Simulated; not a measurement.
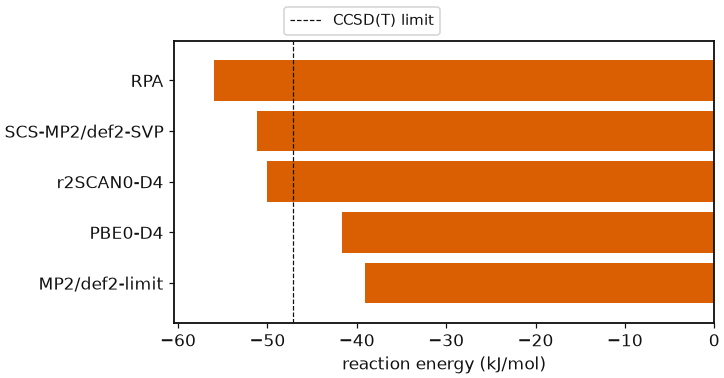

Electronic reaction energy of SiICl₂F (F[Si](Cl)(Cl)I) + HF (F) → SiIClF₂ (F[Si](F)(Cl)I) + HCl (Cl) (SMILES in brackets) at several levels (functionals in def2-TZVPP unless a basis is named), isolated molecules at PBE0-D4 triple-zeta geometries, minima by their frequencies, no zero-point or thermal terms. The line is frozen-core CCSD(T) at the basis limit (MP2 extrapolated from triple and quadruple zeta, plus CCSD(T) less MP2 in a smaller set). RPA holds a correlation term that converges slowly with the basis, so part of the distance to the limit is basis error. The distance of SCS-MP2/def2-SVP to the limit includes basis error. Core potentials past Kr. The limit lies 5.9 kJ/mol from CCSD(T)/def2-TZVPP, so the line itself is uncertain by a part of that.

Q: What range do the values span, the line included?

A: From −55.9 kJ/mol (RPA) to −39.1 kJ/mol (MP2/def2-limit).

Q: Give the values.

A:
```tsv
level	kJ/mol	less CCSD(T) limit
RPA	−55.9	−8.9
SCS-MP2/def2-SVP	−51.2	−4.1
r2SCAN0-D4	−50.0	−2.9
PBE0-D4	−41.7	5.4
MP2/def2-limit	−39.1	8.0
CCSD(T) limit	−47.1	0.0
```

Note: outer-core shells are correlated without core-valence functions, which makes the correlated values less sure; spin-orbit coupling is left out, and with I it can shift these values.
